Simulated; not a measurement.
## Abstraction of H: C2H6O2Si + SiH2(OH)(SiH2) → C2H5O2Si + SiH2(OH)(SiH3)

Species: C2H6O2Si `CC(=O)O[SiH3]`, singlet; SiH2(OH)(SiH2), doublet; C2H5O2Si `CC(=O)O[SiH2]`, doublet; SiH2(OH)(SiH3) (disilanol), singlet. A radical takes H: the energy is the difference in strength between two Si–H bonds in different surroundings.

Shapes, held fixed at every level: PBE0-D4/def2-TZVP. Flexible molecules stand in one conformer, not always the lowest. Programs: an electronic-structure code. The zero-point and thermal change to 298 K, harmonic and unscaled (PBE0-D4/def2-TZVP), is -0.9 kJ/mol.

| level | kind | ΔH(298 K) (kJ/mol) | less CCSD(T)/CBS estimate | core time (sum over the molecules) |
| --- | --- | --- | --- | --- |
| r2SCAN-D4/def2-TZVPP | meta-GGA | +19.7 | -2.8 | 70 s |
| BHLYP-D4/def2-TZVPP | global hybrid | +21.2 | -1.3 | 48 s |
| r2SCAN0-D4/def2-TZVPP | global hybrid | +21.3 | -1.2 | 74 s |
| wB97X-V/def2-TZVPP | range-separated hybrid | +19.1 | -3.4 | 1.8 min |
| B2PLYP/def2-TZVPP | double hybrid | +19.6 | -2.9 | 68 s |
| CCSD/def2-SVP | coupled cluster or CI | +23.5 | +1.0 | – |
| CCSD(T)/def2-TZVPP | coupled cluster or CI | +22.5 | 0.0 | 1.6 h |
| CCSD(T)/CBS estimate | coupled cluster or CI | +22.5 | 0.0 | 1.7 h |

The highest level, CCSD(T)/CBS estimate, gives ΔH(298 K) = +22.5 kJ/mol; the levels span +19.1 to +23.5. The column of differences is taken from that level and isn't an error. No measured value is set beside it here. Open shells run unrestricted. The CBS estimate extrapolates MP2 from def2-TZVPP and def2-QZVPP and adds CCSD(T) − MP2 in the triple-zeta set, cores frozen. Core time is wall time times threads, on shared x86 and Arm servers, and rough.

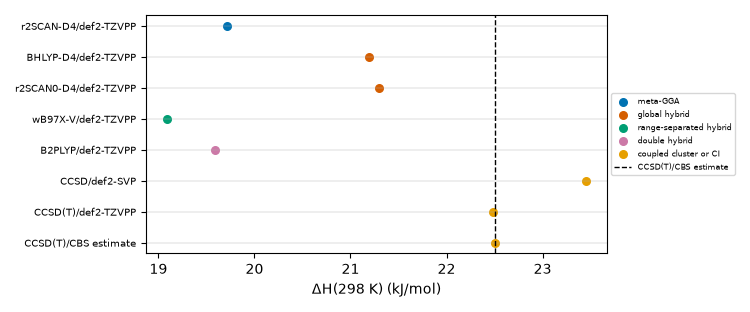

The values of the table, level by level.

Cost: 32 of the runs behind this (inputs of 8 to 11 atoms) took 2 s to 21 min of wall time each (median 7 s), on 2 to 4 threads of AMD EPYC 7R13 or Arm Neoverse V2 (where recorded), plus one NVIDIA H100 GPU for one of the runs. For example: BHLYP-D4/def2-TZVPP single point (4 runs), 2.4 to 6 s each on 2 to 4 threads; CCSD(T)/def2-TZVPP single point (4 runs), 2.4 s to 21 min each on 2 to 4 threads, plus one NVIDIA H100 GPU for one of the runs. Each time covers all that its run computed. Some hosts and some GPUs were shared, and the program was a development build.
